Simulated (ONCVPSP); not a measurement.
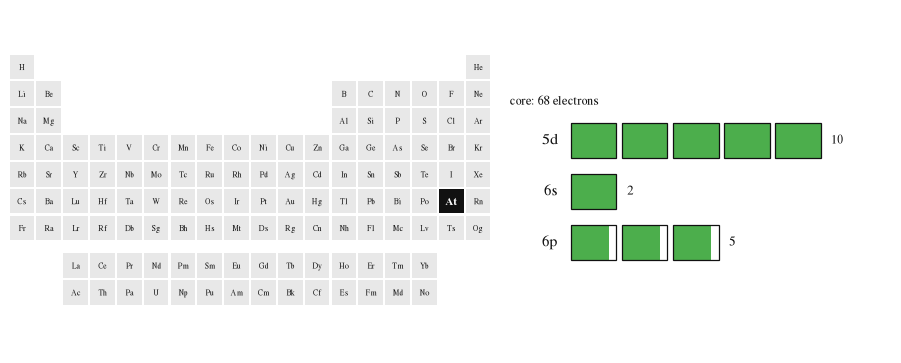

Figure 1. Left, the place of astatine in the periodic table; right, the valence shells of the reference configuration: a box for each of the 2l + 1 orbitals, shaded by the share of the shell that is filled, with the electron count at the right.

**Pseudopotential generation, with input and output: At**

System: astatine (At, Z = 85), core [Xe] 4f14, reference valence 5d10 6s2 6p5, valence charge 17.
Method: ONCV potential, LDA (Perdew-Wang 92), fully relativistic, made with ONCVPSP 4.0.1.

### Input
```
# ATOM AND REFERENCE CONFIGURATION
# atsym  z   nc   nv     iexc    psfile
  At 85.00   12    3  -001012      upf
#
#   n    l    f
    1    0    2.00
    2    0    2.00
    2    1    6.00
    3    0    2.00
    3    1    6.00
    3    2   10.00
    4    0    2.00
    4    1    6.00
    4    2   10.00
    4    3   14.00
    5    0    2.00
    5    1    6.00
    5    2   10.00
    6    0    2.00
    6    1    5.00
#
# PSEUDOPOTENTIAL AND OPTIMIZATION
# lmax
    3
#
#   l,   rc,      ep,       ncon, nbas, qcut
    0    1.35    0.00    4    7    6.20
    1    1.70    0.00    3    8    5.40
    2    1.30    0.00    3    8    9.70
    3    1.80    0.02    4    7    6.60
#
# LOCAL POTENTIAL
# lloc, lpopt,  rc(5),   dvloc0
    4    5    0.95    3.00
#
# VANDERBILT-KLEINMAN-BYLANDER PROJECTORs
# l, nproj, debl
    0    2    1.50
    1    2    3.40
    2    2    1.30
    3    2    3.70
#
# MODEL CORE CHARGE
# icmod, fcfact, rcfact
    3    4.50    1.65
#
# LOG DERIVATIVE ANALYSIS
# epsh1, epsh2, depsh
   -3.00    5.00    0.02
#
# OUTPUT GRID
# rlmax, drl
    6.00    0.01
#
# TEST CONFIGURATIONS
# ncnf
    4
# nvcnf
#   n    l    f
    3
    5    2   10.00
    6    0    2.00
    6    1    4.00
#
    3
    5    2   10.00
    6    0    2.00
    6    1    3.00
#
    3
    5    2   10.00
    6    0    2.00
    6    1    2.00
#
    3
    5    2   10.00
    6    0    1.00
    6    1    5.00
#
```

Command:
```bash
oncvpspr.x < At.dat > At.out
```

### Log (extracts)
```
ONCVPSP  (Optimized Norm-Conservinng Vanderbilt PSeudopotential)
relativistic version 4.0.1

#   n    l    f        energy (Ha)
    1    0    2.00    -3.5163505D+03
    2    0    2.00    -6.3691019D+02
    2    1    6.00    -5.1708736D+02    -6.1256359D+02
    3    0    2.00    -1.5535321D+02
    3    1    6.00    -1.2280366D+02    -1.4432356D+02
    3    2   10.00    -1.0030012D+02    -1.0482732D+02
    4    0    2.00    -3.6550388D+01
    4    1    6.00    -2.6332381D+01    -3.1716186D+01
    4    2   10.00    -1.7488877D+01    -1.8492601D+01
    4    3   14.00    -7.0218488D+00    -7.2606589D+00
    5    0    2.00    -6.8326324D+00
    5    1    6.00    -3.9949567D+00    -5.1006490D+00
    5    2   10.00    -1.3927488D+00    -1.5374169D+00
    6    0    2.00    -7.1736124D-01
    6    1    5.00    -2.2276633D-01    -3.3388477D-01

Reference configufation results
  iterations    25
  all-electron total energy (Ha)   -2.29155848D+04

Begin loop to  construct optimized pseudo wave functions
and semi-local pseudopoentials for all angular momenta

   Wellstate for l =  0  n =  7 kap= -1
     eigenvalue =   0.7826
     asymptotic potential =   1.2826
     half-point radius =  3.3136

Calculating optimized projector #   1

 for l=   0

    Fraction of norm inside rc  0.148610
    Optimizing pswf for qcut=   6.18 a_B^-1,  ecut=  19.13 Ha

optimize: ERROR ps0norm > uunorm, code will stop
```

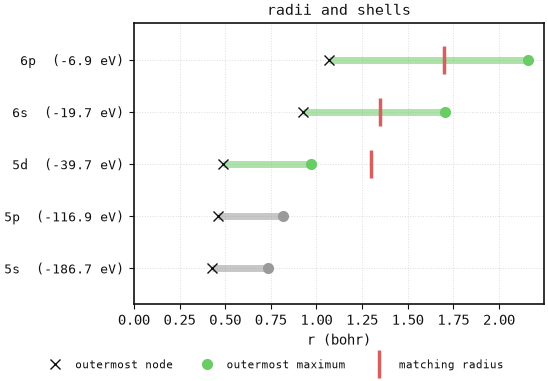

Figure 2. Outer shells of the all-electron reference atom: each bar runs from the outermost node (or the nucleus) to the outermost maximum of u(r); the tick is the radius chosen for the pseudo-wave. Shells without a tick have no pseudo-wave of their own. Levels, nodes and maxima are from ld1.x, scalar-relativistic.

- Radii against the shells: 5d: 1.30 bohr, outside the maximum; 6s: 1.35 bohr, between node and maximum; 6p: 1.70 bohr, between node and maximum.

### What the run reported

```
quantity                      value
 outcome        ended with an error
hardware  1 CPU thread, shared host
```

### Diagnosis

The generator stopped with the message “optimize: ERROR ps0norm > uunorm, code will stop”. In words: the continuity conditions at rc already need more norm inside rc than the all-electron wave has, so norm conservation cannot be met. It was at work on the s channel when it stopped.

The ONCVPSP run behind this lasted 0.38 s of wall time on one thread (processor not recorded).
